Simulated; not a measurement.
# GaP monolayer under uniaxial strain along a, the zigzag direction, with the width clamped

Aim: how do the optical modes of GaP monolayer shift and split under this strain?

Main program and level: unnamed code; DFT LDA, scalar-relativistic, plane waves, PAW; PAW set soft_1.

### Step 1. Set-up

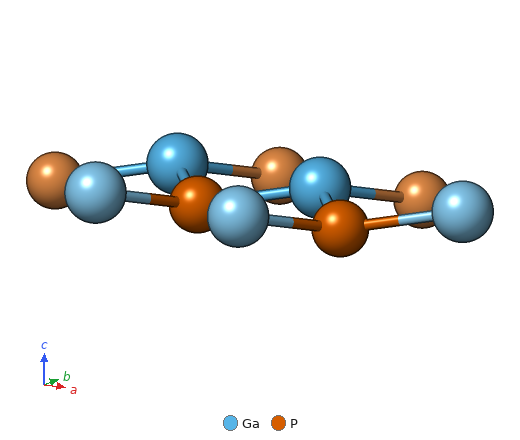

The starting structure, seen slightly off an axis (gallium blue, phosphorus orange). 2×1×1 cells are drawn. Some periodic images of atoms are drawn too.

The cell holds 2 atoms: 1 Ga and 1 P. Its edges and angles: a = 3.900 Å, b = 3.900 Å, c = 24.600 Å, α = 90.0°, β = 90.0°, γ = 120.0°. Vacuum lies along c. The height across the vacuum is the one that the program set for its solve, not the one typed.

### Step 2. Bringing the structure to rest

The cell and atoms are relaxed, since residual forces and stress would shift the frequencies. The program lengthens the typed cell of 20.0 Å along the normal to 24.6 Å, as its cut-off of the electrostatics needs, and moves no atom.

File input.yaml:

```yaml
crystal:
  lattice:
    - [3.9, 0.0, 0.0]
    - [-1.95, 3.3775, 0.0]
    - [0.0, 0.0, 20.0]
  atoms:
    - { symbol: Ga, position: [0.333333, 0.666667, 0.51] }
    - { symbol: P, position: [0.666667, 0.333333, 0.49] }
  periodic: [true, true, false]
kpoints:
  mp_grid: { grid: [9, 9, 1] }
hamiltonian:
  xc: lda
  pseudopotentials: { kind: paw, paw: { folder: soft_1 }, xc_functional: pbe }
scf:
  occupations: { method: gaussian, width: 0.02 }
output:
  forces: true
  stress: true
  eigenvalues: true
  write_density: true
  write_potential: true
  elf: true
  volumetric_format: npy
relax:
  adjacent_minimum: "off"
  f_tol: 0.005
  max_steps: 80
  cell: { stress_2d_tol: 0.02 }
```

Started as:

```console
$ dft run input.yaml --threads 4 --pin off --max-ram 16384MiB --backend cpu --events-out ev --progress --plain --runs-dir out
```

Numbers of over 12 decimals in the logs are rounded to 6 here.

Output:

```text
Warning: crystal.periodic: the lattice vector that does not repeat stood 0.000° off the slab's normal, 20.000 Å along it as the deck builds it. The run solves the slab on a vector along the normal, 24.600 Å long, with every atom where it was (on the deck's vector they left 19.60 Å outside them, and the widest stretch free of ions among them is 0.40 Å). A fractional position that the run reports is one of the run's ce [...]
Warning: the atoms were moved onto the symmetric positions of the space group found under crystal.symmetry.tolerance 1.0e-5 (fractional; no operation is sought that the atoms, as they stand in a round, miss by more than twice it, and no atom is moved by as much as it), and the run uses the moved positions. Before a round's move an operation carried an atom to 3.90e-6 Å from where it should land, the largest such dist [...]
crystal.periodic: the lattice vector that does not repeat stood 0.000° off the slab's normal, 20.000 Å along it as the deck builds it. The run solves the slab on a vector along the normal, 24.600 Å long, with every atom where it was (on the deck's vector they left 19.60 Å outside them, and the widest stretch free of ions among them is 0.40 Å). A fractional position that the run reports is one of the run's cell, which [...]
Engine: dft, aarch64-unknown-linux-gnu
Pseudopotentials: kind: paw
Pseudopotential: Ga, paw, valence charge 13, recommended cutoff 420 eV (normal), soft_1/Ga.paw
Pseudopotential: P, paw, valence charge 5, recommended cutoff 420 eV (normal), soft_1/P.paw
Functional definition: SPW92
  exchange = slater_x
  correlation = pw_c
Crystal: 2 atoms, lattice volume = 324.037 Å³
Basis set: ecut = 420 eV, 6431 PW (Γ)
Bands: 13, of which v1, the nominal top of the filled ones, is band 9 counted from 1 (8 counted from 0)
Symmetry: 6 space group operations
Space group: P3m1 (ITA 156), of the structure as read, at distance tolerance 6.9e-5 Å
k-points: 12 of 81 (time reversal used)
Non-local potential: Ga, projectors of the file, l = 0: 2, l = 1: 2, l = 2: 3, l = 3: 1
Non-local potential: P, projectors of the file, l = 0: 2, l = 1: 2, l = 2: 1
PAW form: soft (Blöchl's): semilocal exchange-correlation on the pseudo side does not see the compensation charge
PAW frozen core: Ga, regenerated for the run's functional, and the local potential with it (the file was generated under x = pbe(κ = 0.804, μ = 0.219515), c = pbe(β = 0.066725))
PAW frozen core: P, regenerated for the run's functional, and the local potential with it (the file was generated under x = pbe(κ = 0.804, μ = 0.219515), c = pbe(β = 0.066725))
PAW one-centre angular grid: Ga, 590 points (default); XC on 64 Gauss nodes
PAW one-centre angular grid: P, 110 points (default); XC on 64 Gauss nodes
Initial density: superposition of atomic densities (neutral atoms: chi_scale 0, normalization atom)
Initial wavefunctions: pseudopotential atomic-orbital guess
Functional: x = slater, c = lda
SCF iter   1: F=—  HF=-4433.056602 eV  |F-HF|=—  |Δ(HF+E_count)|=         —  Δρ=1.71e-2  dr2=1.60e0  ethr=3.10e-3  ⟨swp⟩=12.1  Hψ=1561  notcnv=0
preconditioner: auto → none  [insulator: Δε(μ)=1.693 eV  Ē_g=14.449 eV  σ=0.020 eV  W_gap=1.00  n_scr=12 (ndim 8)  ℏωp=8.8 eV  f_vac=0.779  D(μ)=0.00/eV (n_scr^D=0)  ε∞_Penn≈1.4]
SCF iter   2: F=—  HF=-4432.766296 eV  |F-HF|=—  |Δ(HF+E_count)|=   2.90e-1  Δρ=9.51e-3  dr2=8.40e-1  ethr=3.10e-3  ⟨swp⟩=4.8  Hψ=533  notcnv=0
SCF iter   3: F=—  HF=-4432.634149 eV  |F-HF|=—  |Δ(HF+E_count)|=   1.32e-1  Δρ=5.07e-3  dr2=1.90e-1  ethr=3.10e-3  ⟨swp⟩=4.9  Hψ=614  notcnv=0
SCF iter   4: F=—  HF=-4432.599335 eV  |F-HF|=—  |Δ(HF+E_count)|=   3.48e-2  Δρ=2.35e-3  dr2=1.44e-2  ethr=1.06e-3  ⟨swp⟩=3.4  Hψ=305  notcnv=0
SCF iter   5: F=—  HF=-4432.596283 eV  |F-HF|=—  |Δ(HF+E_count)|=   3.05e-3  Δρ=7.16e-4  dr2=7.16e-4  ethr=8.02e-5  ⟨swp⟩=3.5  Hψ=374  notcnv=0  defer=2
SCF iter   6: F=—  HF=-4432.596396 eV  |F-HF|=—  |Δ(HF+E_count)|=   1.13e-4  Δρ=1.85e-4  dr2=5.37e-5  ethr=3.98e-6  ⟨swp⟩=3.4  Hψ=360  notcnv=0
SCF iter   7: F=—  HF=-4432.596403 eV  |F-HF|=—  |Δ(HF+E_count)|=   7.21e-6  Δρ=3.77e-5  dr2=1.44e-5  ethr=2.98e-7  ⟨swp⟩=2.8  Hψ=269  notcnv=0
SCF iter   8: F=—  HF=-4432.596400 eV  |F-HF|=—  |Δ(HF+E_count)|=   3.03e-6  Δρ=9.75e-6  dr2=7.74e-7  ethr=7.97e-8  ⟨swp⟩=2.0  Hψ=178  notcnv=0
SCF iter   9: F=-4432.596400 eV  HF=-4432.596400 eV  |F-HF|=5.39e-9  |Δ(HF+E_count)|=   8.83e-8  Δρ=1.54e-6  dr2=7.55e-9  ethr=5.56e-10  ⟨swp⟩=18.1  Hψ=1702  notcnv=0
SCF 1 converged in 9 iterations: F = -4432.596400 eV  dr2 = 7.55e-9
  greatest PAW one-centre occupation: 0.995 electrons in one spin orbital (limit 2), on the Ga atom at site 0 (counted from 0), in its partial waves of l = 2
relax step   1: F+E_penalty+E_count = -4432.59640011 eV  Δ(F+E_penalty+E_count) = +0.000e0 eV  max|allowed force component| = 1.707e-1 eV/Å  Δτ_max = 0.0000 Å  P = -1.987 N/m  Ω = 324.037 Å³  fix = [c, alpha, beta]  reactions: c -0.000 N/m  (9 SCF iters, dr2 threshold 1.00e-7 eV, accepted)
Crystal: 2 atoms, lattice volume = 317.061 Å³
Basis set: ecut = 420 eV, 6275 PW (Γ)
Initial density: handed on by an earlier stage of this run
Initial wavefunctions: those handed on with the density
iter 1 solved again at ethr=1.50e-5 eV; its pass at ethr=3.10e-3 eV (dr2=2.70e-3 eV) is discarded
SCF iter   1: F=—  HF=-4432.624643 eV  |F-HF|=—  |Δ(HF+E_count)|=         —  Δρ=6.79e-4  dr2=2.79e-3  ethr=1.50e-5  ⟨swp⟩=3.2  Hψ=1401  notcnv=0
preconditioner: auto → none  [insulator: Δε(μ)=1.694 eV  Ē_g=14.787 eV  σ=0.020 eV  W_gap=1.00  n_scr=12 (ndim 8)  ℏωp=8.8 eV  f_vac=0.796  D(μ)=0.00/eV (n_scr^D=0)  ε∞_Penn≈1.4]
SCF iter   2: F=—  HF=-4432.623713 eV  |F-HF|=—  |Δ(HF+E_count)|=   9.31e-4  Δρ=2.89e-4  dr2=6.32e-4  ethr=1.50e-5  ⟨swp⟩=3.2  Hψ=296  notcnv=0  defer=1
SCF iter   3: F=—  HF=-4432.623659 eV  |F-HF|=—  |Δ(HF+E_count)|=   5.40e-5  Δρ=1.55e-4  dr2=4.47e-4  ethr=3.51e-6  ⟨swp⟩=2.8  Hψ=291  notcnv=0
SCF iter   4: F=—  HF=-4432.623568 eV  |F-HF|=—  |Δ(HF+E_count)|=   9.01e-5  Δρ=6.25e-5  dr2=1.03e-5  ethr=2.48e-6  ⟨swp⟩=2.2  Hψ=203  notcnv=0
SCF iter   5: F=—  HF=-4432.623573 eV  |F-HF|=—  |Δ(HF+E_count)|=   4.29e-6  Δρ=2.16e-5  dr2=1.32e-6  ethr=5.72e-8  ⟨swp⟩=2.7  Hψ=283  notcnv=0
SCF iter   6: F=-4432.623572 eV  HF=-4432.623573 eV  |F-HF|=4.21e-8  |Δ(HF+E_count)|=   2.50e-7  Δρ=6.29e-6  dr2=9.33e-8  ethr=1.11e-9  ⟨swp⟩=18.2  Hψ=1643  notcnv=0
SCF 2 converged in 6 iterations: F = -4432.623572 eV  dr2 = 9.33e-8
relax step   2: F+E_penalty+E_count = -4432.62357246 eV  Δ(F+E_penalty+E_count) = -2.717e-2 eV  max|allowed force component| = 1.191e-1 eV/Å  Δτ_max = 0.0012 Å  P = -1.005 N/m  Ω = 317.061 Å³  energy of the carried Pulay correction = +1.020e-4 eV  fix = [c, alpha, beta]  reactions: c -0.000 N/m  (6 SCF iters, dr2 threshold 2.00e-7 eV, accepted)
Crystal: 2 atoms, lattice volume = 310.414 Å³
Basis set: ecut = 420 eV, 6083 PW (Γ)
iter 1 solved again at ethr=1.59e-5 eV; its pass at ethr=3.10e-3 eV (dr2=2.86e-3 eV) is discarded
SCF iter   1: F=—  HF=-4432.633741 eV  |F-HF|=—  |Δ(HF+E_count)|=         —  Δρ=7.81e-4  dr2=2.91e-3  ethr=1.59e-5  ⟨swp⟩=3.2  Hψ=1446  notcnv=0
preconditioner: auto → none  [insulator: Δε(μ)=1.933 eV  Ē_g=14.883 eV  σ=0.020 eV  W_gap=1.00  n_scr=12 (ndim 8)  ℏωp=8.9 eV  f_vac=0.797  D(μ)=0.00/eV (n_scr^D=0)  ε∞_Penn≈1.4]
SCF iter   2: F=—  HF=-4432.632715 eV  |F-HF|=—  |Δ(HF+E_count)|=   1.03e-3  Δρ=3.02e-4  dr2=3.80e-4  ethr=1.59e-5  ⟨swp⟩=3.1  Hψ=296  notcnv=0
SCF iter   3: F=—  HF=-4432.632692 eV  |F-HF|=—  |Δ(HF+E_count)|=   2.32e-5  Δρ=1.45e-4  dr2=2.91e-4  ethr=2.11e-6  ⟨swp⟩=2.6  Hψ=263  notcnv=0
SCF iter   4: F=—  HF=-4432.632643 eV  |F-HF|=—  |Δ(HF+E_count)|=   4.94e-5  Δρ=7.22e-5  dr2=2.56e-5  ethr=1.61e-6  ⟨swp⟩=2.3  Hψ=215  notcnv=0
SCF iter   5: F=—  HF=-4432.632644 eV  |F-HF|=—  |Δ(HF+E_count)|=   1.15e-6  Δρ=2.63e-5  dr2=1.32e-6  ethr=1.42e-7  ⟨swp⟩=3.0  Hψ=244  notcnv=0
SCF iter   6: F=-4432.632644 eV  HF=-4432.632644 eV  |F-HF|=3.45e-8  |Δ(HF+E_count)|=   2.88e-7  Δρ=3.95e-6  dr2=3.02e-8  ethr=1.11e-9  ⟨swp⟩=17.8  Hψ=1644  notcnv=0
SCF 3 converged in 6 iterations: F = -4432.632644 eV  dr2 = 3.02e-8
relax step   3: F+E_penalty+E_count = -4432.63264425 eV  Δ(F+E_penalty+E_count) = -9.072e-3 eV  max|allowed force component| = 3.248e-2 eV/Å  Δτ_max = 0.0095 Å  P = +0.144 N/m  Ω = 310.414 Å³  energy of the carried Pulay correction = +2.013e-4 eV  fix = [c, alpha, beta]  reactions: c +0.000 N/m  (6 SCF iters, dr2 threshold 2.00e-7 eV, accepted)
[...]
relax step   4: F+E_penalty+E_count = -4432.63280960 eV  Δ(F+E_penalty+E_count) = -1.654e-4 eV  max|allowed force component| = 2.926e-2 eV/Å  Δτ_max = 0.0373 Å  P = -0.046 N/m  Ω = 312.903 Å³  energy of the carried Pulay correction = +1.639e-4 eV  fix = [c, alpha, beta]  reactions: c -0.000 N/m  (6 SCF iters, dr2 threshold 6.60e-8 eV, accepted)
[...]
relax step   5: F+E_penalty+E_count = -4432.63346559 eV  Δ(F+E_penalty+E_count) = -6.560e-4 eV  max|allowed force component| = 1.257e-3 eV/Å  Δτ_max = 0.0182 Å  P = -0.008 N/m  Ω = 312.042 Å³  energy of the carried Pulay correction = +1.768e-4 eV  fix = [c, alpha, beta]  reactions: c -0.000 N/m  (6 SCF iters, dr2 threshold 5.35e-8 eV, accepted)
Initial wavefunctions: pseudopotential atomic-orbital guess (no wavefunctions were taken with the density)
iter 1 solved again at ethr=2.63e-6 eV; its pass at ethr=3.10e-3 eV (dr2=4.74e-4 eV) is discarded
SCF iter   1: F=—  HF=-4432.633294 eV  |F-HF|=—  |Δ(HF+E_count)|=         —  Δρ=1.32e-5  dr2=1.59e-7  ethr=2.63e-6  ⟨swp⟩=4.2  Hψ=2110  notcnv=0
eigensolver tolerance schedule: the retry pair's looser diagonalisation over-reported the residual by 2973.89 of it (diagonalisation noise at an unbounded share of the residual, at the tolerance the schedule requests for it); recorded, not acted on — ethr = c·dr2/N_el stays at c = 1.0e-1
preconditioner: auto → none  [insulator: Δε(μ)=1.834 eV  Ē_g=14.891 eV  σ=0.020 eV  W_gap=1.00  n_scr=12 (ndim 8)  ℏωp=8.9 eV  f_vac=0.799  D(μ)=0.00/eV (n_scr^D=0)  ε∞_Penn≈1.4]
SCF iter   2: F=—  HF=-4432.633299 eV  |F-HF|=—  |Δ(HF+E_count)|=   4.73e-6  Δρ=9.86e-6  dr2=1.26e-7  ethr=8.85e-10  ⟨swp⟩=5.6  Hψ=517  notcnv=0
SCF iter   3: F=—  HF=-4432.633299 eV  |F-HF|=—  |Δ(HF+E_count)|=   2.54e-8  Δρ=2.50e-6  dr2=3.80e-8  ethr=7.01e-10  ⟨swp⟩=2.0  Hψ=264  notcnv=0
SCF iter   4: F=—  HF=-4432.633299 eV  |F-HF|=—  |Δ(HF+E_count)|=   2.37e-8  Δρ=6.39e-7  dr2=4.91e-9  ethr=2.11e-10  ⟨swp⟩=2.8  Hψ=280  notcnv=0
SCF iter   5: F=—  HF=-4432.633299 eV  |F-HF|=—  |Δ(HF+E_count)|=   1.00e-9  Δρ=3.24e-7  dr2=6.78e-10  ethr=2.73e-11  ⟨swp⟩=2.9  Hψ=284  notcnv=0
SCF iter   6: F=—  HF=-4432.633299 eV  |F-HF|=—  |Δ(HF+E_count)|=  1.36e-10  Δρ=1.20e-7  dr2=2.50e-11  ethr=3.77e-12  ⟨swp⟩=2.8  Hψ=236  notcnv=0
SCF iter   7: F=-4432.633299 eV  HF=-4432.633299 eV  |F-HF|=1.36e-11  |Δ(HF+E_count)|=  9.09e-13  Δρ=2.43e-8  dr2=6.40e-13  ethr=1.00e-12  ⟨swp⟩=9.2  Hψ=1158  notcnv=0
SCF 6 converged in 7 iterations: F = -4432.633299 eV  dr2 = 6.40e-13
relax step   6: F+E_penalty+E_count = -4432.63329873 eV  Δ(F+E_penalty+E_count) = +1.669e-4 eV  max|allowed force component| = 1.332e-3 eV/Å  Δτ_max = 0.0000 Å  P = -0.009 N/m  Ω = 312.042 Å³  fix = [c, alpha, beta]  reactions: c -0.000 N/m  stress off target by 8.98e-3 N/m on what of the cell is left free  SCF on the basis re-selected at this cell (its energy is not comparable with the rows above)  (7 SCF iters)
basis re-selected at this cell: Δ(F+E_penalty+E_count) = +1.669e-4 eV, ΔP = -0.001 N/m vs the last step (what re-selecting the basis moved, of the pressure what is left beyond the Pulay correction that the steps carried, after the strain that the cell walked since its last selection, with what the two solves' SCF thresholds leave and, on support functions, any second-order correction that the steps lacked; it is no m [...]
WARN: The output density's exchange-correlation potential varies sharply where the density is thin. Do not read a vacuum level from v_tot or v_xc, or from such a field of the output density. On a cell that repeats whose density bears no net charge and no dipole along the vacuum's axis use v_es (v_loc + v_h of the components); under efield.dipole_correction with no amplitude use v_es + v_field, which holds any externa [...]
SCF converged after 7 iterations
Free energy (F): -4432.633299 eV
Harris-Foulkes:  -4432.633299 eV  (|F-HF|=1.36e-11)
Internal energy: -4432.633299 eV  (E = F + TS)
E sigma→0 (E₀):  -4432.633299 eV
Fermi energy:    -4.630634 eV
--- Per-component energies (eV) ---
  E_band       = -282.198432
  E_kinetic    = 180.230706
  E_local      = -14423.891357  (includes V_loc(G=0)·N_el)
  E_nonlocal   = -58.244399
  E_hartree    = 7276.108373
  E_xc         = -134.521545
  E_vxc        = -116.664664  (∫ρ·V_xc dr)
  E_paw        = -2443.440863  (= ΣΔE_a)
  E_vpaw       = -415.845218  (= ΣTr[D̂ρ^β])
  E_aug_tail   = -0.000218  (compensation charges beyond the density's cutoff)
  E_ewald      = 5169.280172
  E_core_change = 1.845833  (= ΣΔE_core)
  E_smearing   = -0.000000  (= −TS)
  E_closure    = 0.000000  (closes the sum)
  Σ components = -4432.633299   (vs F -4432.633299, Δ=0.00e0)
--- Forces (eV/Å), atoms counted from 1 ---
  atom   1  Ga     0.00000000     0.00000000     0.00122474
  atom   2  P      0.00000000     0.00000000    -0.00143864
  max |Σ_I F_I| component: 2.14e-4 eV/Å
--- 2D stress c σ (N/m, compression-positive) ---
       -0.008981       0.000000      -0.000000
        0.000000      -0.008981       0.000000
       -0.000000       0.000000      -0.000000
  P = ½ c Tr σ = -0.0090 N/m
--- Band table (eV; the first three rows and the last of 12) ---
  k-point 0: bands = [... 5 lower, -16.8265, -7.9780, -6.0371, -6.0371, -3.7139, -1.6550, -0.7398, -0.7398]
  k-point 1: bands = [... 5 lower, -16.6950, -7.9057, -7.1264, -6.2946, -2.8851, -1.5239 (-1.5239°), -0.7520, -0.2089]
  k-point 2: bands = [... 5 lower, -16.3074, -9.0735, -7.3307, -6.8231, -2.6747, -1.5075 (-1.5075°), -0.0722, 0.3867]
  k-point 11: bands = [... 5 lower, -14.5994, -12.0022, -9.4311, -5.5475, -3.4153, 0.1236, 0.7329, 2.0557]
  ° read free of the cell's end (the report's vacuum.weakly_bound_levels)
--- Relaxed structure (5 steps of the walk, 5 accepted, 1 SCFs on fresh bases) ---
  F+E_penalty+E_count = -4432.63329873 eV   max|allowed force component| = 1.332e-3 eV/Å   (the final SCF, on the basis selected at the relaxed cell)
  cell:  # Å, volume = 312.0419 Å³
    - [3.827133, 0, 0]
    - [-1.913567, 3.314394, 0]
    - [0, 0, 24.6]
  atoms:
    - { symbol: Ga, position: [0.333333, 0.666667, 0.413422] }
    - { symbol: P, position: [0.666667, 0.333333, 0.399586] }
```

It took 9.4 s on 4 threads of Arm Neoverse V2, shared host; peak memory 0.52 GiB.

The steps of the relaxation:

```csv
step,energy less that of the first step (eV),largest force component (eV/Å),volume (Å³)
1,0.0000,0.1707,324.04
2,-0.0272,0.1191,317.06
3,-0.0362,0.0325,310.41
4,-0.0364,0.0293,312.90
5,-0.0371,0.0013,312.04
6*,-0.0369,0.0013,312.04
```

Relaxation steps marked * repeat the geometry before them on a plane-wave basis chosen anew for their cell, so energy and pressure can jump there.

Forces are held to the 6 operations that the run works with; a distortion that breaks them can't arise in this run.

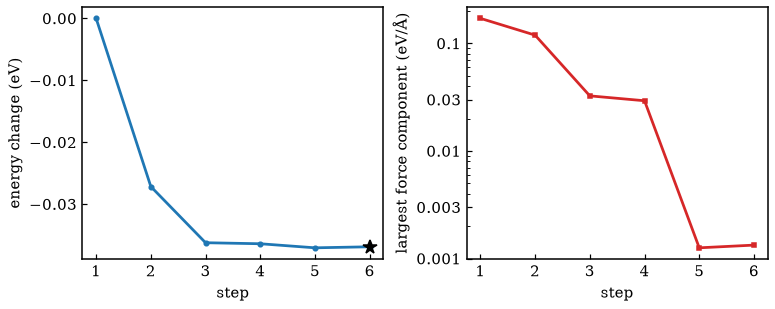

Energy and largest force along the relaxation. Stars mark steps on a basis chosen anew.

```
cell as run  before  after  change
      a (Å)   3.900  3.827  -1.9 %
      b (Å)   3.900  3.827  -1.9 %
```

The atoms that moved most (Å, along periodic axes as changes of fractional coordinates times the final cell, across vacuum about the mean position):

```csv
atom,dx,dy,dz,length
Ga1,0.000,0.000,-0.030,0.030
P2,0.000,0.000,0.030,0.030
```

Final coordinates:

```
Ga P
1.0
     3.82713    0.00000    0.00000
    -1.91357    3.31439    0.00000
     0.00000    0.00000   24.60000
Ga P
1 1
Direct
  0.33333 0.66667 0.41342
  0.66667 0.33333 0.39959
```

Numbers from this step:

```yaml
gap_on_the_k_mesh: 1.834 eV
area_per_atom: 6.342 Å²
```

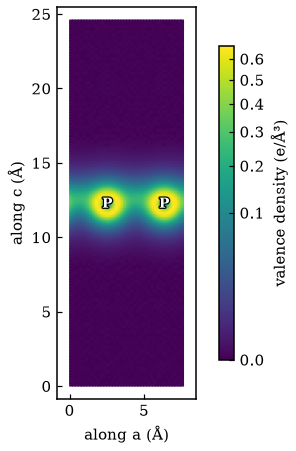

Valence density in the ac plane at fractional y = 0.333, with atoms of P within 0.2 Å of it. It is the smooth field of the valence electrons, not physical close to the nuclei. The colour scale is stretched toward low values.

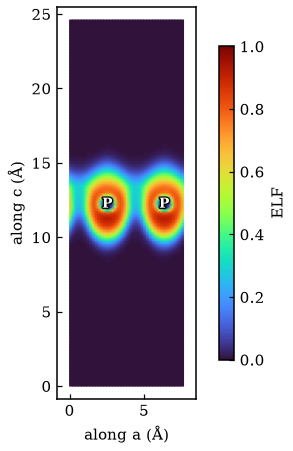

ELF in the ac plane at fractional y = 0.333, with atoms of P within 0.2 Å of it. It is the smooth field of the valence electrons, not physical close to the nuclei.

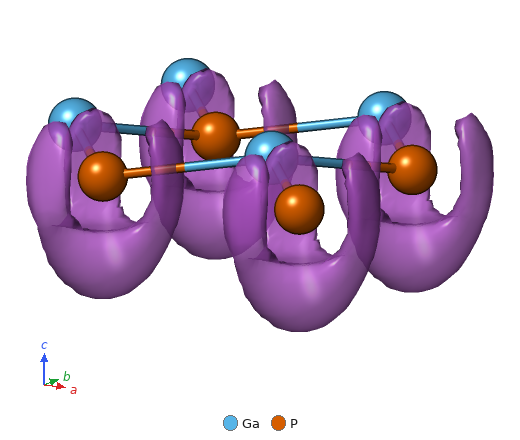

Surface of ELF = 0.84. 2×2×1 cells are drawn.

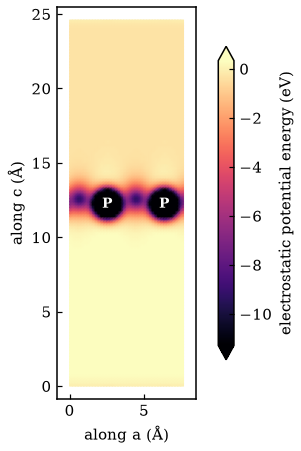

Electrostatic potential energy in the ac plane at fractional y = 0.333, with atoms of P within 0.2 Å of it. With pseudopotentials it is smooth inside the atoms' cores, unlike the true potential.

### Step 3. Tight relaxation

Phonons need small forces and stress, so the relaxation is finished with tight tolerances on 9×9×1 k points.

input.yaml, the sections that differ from step 2:

```yaml
crystal:
  lattice:
    - [3.8271330112, 0.0, 0.0]
    - [-1.9135665056, 3.3143944114, 0.0]
    - [0.0, 0.0, 24.6]
  atoms:
    - { symbol: Ga, position: [0.3333333333, 0.6666666667, 0.4134216414] }
    - { symbol: P, position: [0.6666666667, 0.3333333333, 0.3995864887] }
  periodic: [true, true, false]
scf:
  occupations: { method: fixed }
output:
  forces: true
  stress: true
  eigenvalues: true
relax:
  adjacent_minimum: "off"
  f_tol: 0.001
  max_steps: 60
  cell: { stress_2d_tol: 0.002 }
# kpoints, hamiltonian: as in step 2
```

Output:

```text
[...]
Crystal: 2 atoms, lattice volume = 312.042 Å³
Basis set: ecut = 420 eV, 6143 PW (Γ)
Bands: 13, of which v1, the nominal top of the filled ones, is band 9 counted from 1 (8 counted from 0)
Symmetry: 6 space group operations
[...]
k-points: 12 of 81 (time reversal used)
[...]
° read free of the cell's end (the report's vacuum.weakly_bound_levels)
--- Relaxed structure (3 steps of the walk, 3 accepted, 1 SCFs on fresh bases) ---
[...]
cell:  # Å, volume = 311.9526 Å³
    - [3.826585, 0, 0]
    - [-1.913293, 3.313920, 0]
    - [0, 0, 24.6]
  atoms:
    - { symbol: Ga, position: [0.333333, 0.666667, 0.413453] }
    - { symbol: P, position: [0.666667, 0.333333, 0.399555] }
[key lines of the parts left out:]
SCF converged after 9 iterations
Free energy (F): -4432.633301 eV
Fermi energy:    -5.547540 eV
P = ½ c Tr σ = 0.0015 N/m
```

Wall time 6 s (4 threads); peak memory 0.5 GiB; 22 s of CPU time.

Little changed from the start: no atom moved by 0.005 Å and no cell edge by 0.1 %.

Numbers from this step:

```
gap on the k-mesh : 1.839 eV
area per atom     : 6.34 Å²
```

The largest force component left is 0.46 meV/Å, within the tolerances set.

[end of part 1 of 2]

[Logs are printed without paths, hosts, clocks, repeated set-up lines and the standing remarks that a program may print on its own settings, such as how far it seeks lower states.]

[Hosts, paths, dates, database ids (printed as entryN), source tags and the programs' standing remarks are cut or masked in the printed files.]
